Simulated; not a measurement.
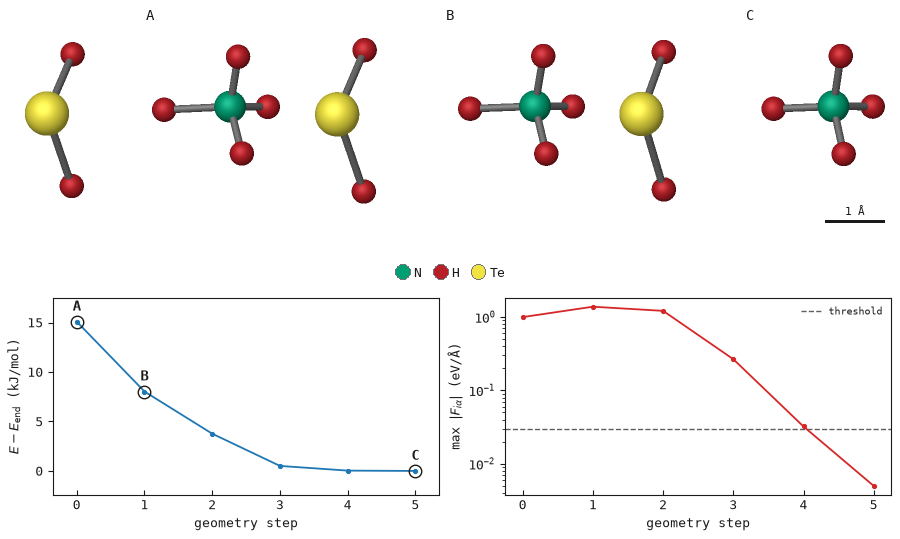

Frames of a relaxation of NH6Te (charge +1) (coarse preliminary run), marked on the history of the run. A ball-and-stick model, seen at a tilt.

The calculation used an electronic-structure code, RKS PBE-D4/def2-SVP. Settings: force threshold 0.03 eV/Å; at most 250 steps.

**What happens along the run?**

An H atom moves most after the best rigid fit: 0.19 Å. By element the largest moves are H 0.19 Å, Te 0.11 Å, N 0.07 Å. Among the contacts that change: H–Te 2.148 → 2.425 Å, H–N 1.203 → 1.100 Å, H–Te 1.631 → 1.681 Å, H–N 1.021 → 1.035 Å. The energy falls by 15.1 kJ/mol in 5 geometry steps. The largest force component goes from 1 to 0.005 eV/Å. The run took 3.2 s on 4 threads of Arm Neoverse V2, on a shared host. From step 0 to 1: Te and H atoms move most (0.19 Å), energy −7.06 kJ/mol. From step 1 to 5: the Te atom moves most (0.08 Å), energy −8.03 kJ/mol.

```csv
step,"E − E(0), kJ/mol","largest force component, eV/Å"
0,0.00,0.9976
1,-7.06,1.3815
2,-11.33,1.2128
3,-14.58,0.2663
4,-15.06,0.0322
5,-15.09,0.0050
```
